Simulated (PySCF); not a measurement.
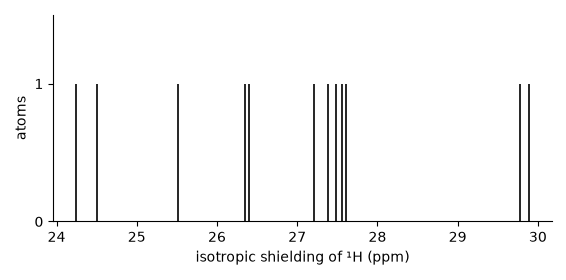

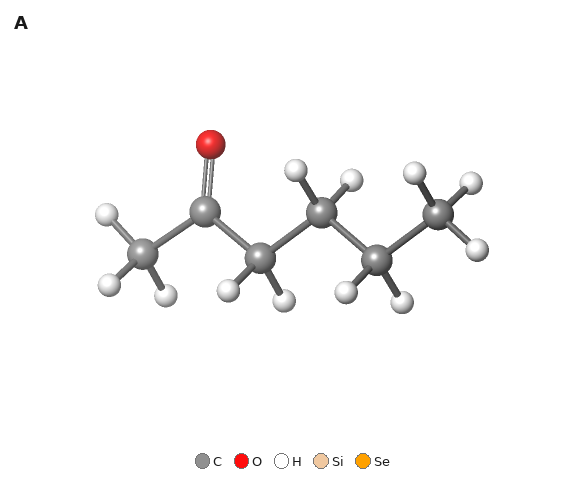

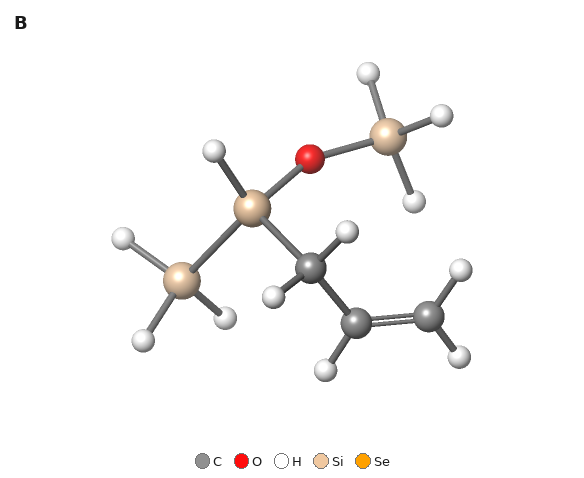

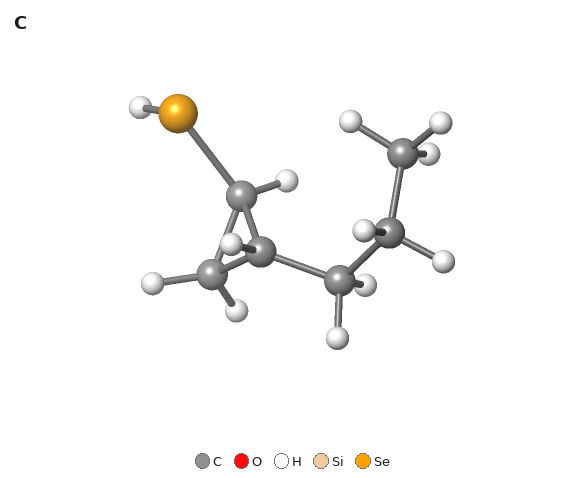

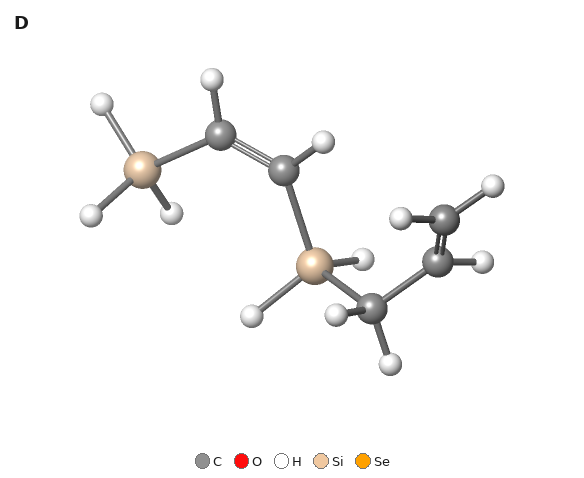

The sticks are computed shieldings of one of the molecules, for one fixed geometry (GFN2-xTB) with near-equal lines merged to their mean. Low shielding means a high chemical shift. Method: GIAO PBE0/pcSseg-1 NMR shielding, non-relativistic, gas phase (PySCF 2.14.0).

**Match the spectrum to a structure.**

D, `C=CC[SiH2]/C=C\[SiH3]`. Its 12 H atoms give lines at 24.24, 24.51, 25.51, 26.34, 26.40, 27.20, 27.39, 27.48, 27.56, 27.60, 29.77, 29.89 ppm.

The geometry is semi-empirical. Around Si such bond lengths and angles can be off by a tenth of an ångström or more and by several degrees, and values that hang on the shape move with them.

Time and hardware: 4 timed runs behind this (PBE0/pcSseg-1 NMR shielding; inputs of 19 atoms) needed 17 to 45 s of wall time each, on one thread (processor not recorded).
